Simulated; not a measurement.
# A thicker film of NaF (001) from two thinner ones

In a field along its normal an insulating film takes a dipole p. Written as a length, p/(ε₀AE), it should grow by 1 − 1/ε for each ångström added.

**Method.** Plane waves with PAW datasets (the program's set soft_2), PBEsol; rocksalt films relaxed at a bulk in-plane lattice constant near the measured one, then held in weak fields of both signs with a dipole correction (A is the cell's area, E the outer field).

```
    run  distance between the outer atoms (Å)  p/(ε₀AE) (Å)
3 units                                 4.640         3.584
5 units                                 9.268         5.769
8 units                                16.213             ?
```

**Question.** What value belongs in the row marked “?”, and how far can the other rows tell?

Two rows fix a line: slope = (5.769 − 3.584) / (9.268 − 4.640) = 0.4721, intercept 1.3935. That slope means ε = 1/(1 − 0.4721) = 1.89. At 16.213 it gives 0.4721 × 16.213 + 1.3935 = 9.048 Å, beyond the rows fitted. Rounding of the rows alone allows about ±0.003 Å there; two rows can't show whether the line holds.

The run itself gives 9.050 Å: a miss of +0.002 Å, or 0.0 % of the value. The length is met to within 1 %, though ε is more sensitive than the length: the two thickest films give ε = 1.90.

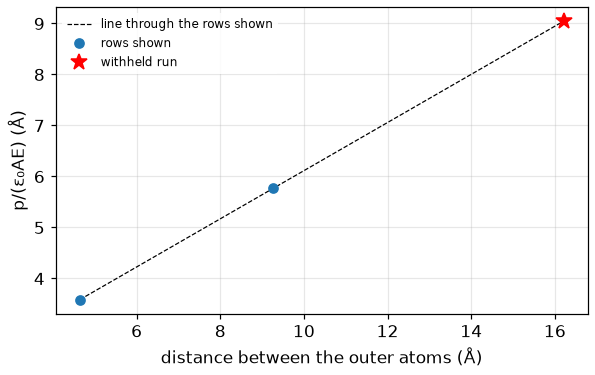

The fit and the withheld run.

**Limits.** This is the electronic response alone. A unit is one step of the cut along the normal (a plane, a pair of planes or a cell), and the layers relax along it, away from their bulk spacing where the functional's lattice constant differs from the one held.

Measured cost of this study's runs, whether or not they are used above (PBEsol, NaF, k-mesh 8×8×1, cutoff 420 eV), all on 4 threads of Arm Neoverse V2, shared host:

| run | atoms | runs | wall time |
| --- | --- | --- | --- |
| relaxation of atoms | 6 | 3 | 5.5 to 5.9 s each |
| SCF | 6 | 3 | 2.5 to 2.6 s each |
| relaxation of atoms | 10 | 3 | 9.9 to 14 s each |
| SCF | 10 | 3 | 5.4 to 5.6 s each |
| relaxation of atoms | 16 | 3 | 26 to 30 s each |
| SCF and DOS | 16 | 1 | 12 s |
| SCF | 16 | 2 | 14 s each |

[Logs are printed without paths, hosts, clocks, repeated set-up lines and the standing remarks that a program may print on its own settings, such as how far it seeks lower states.]
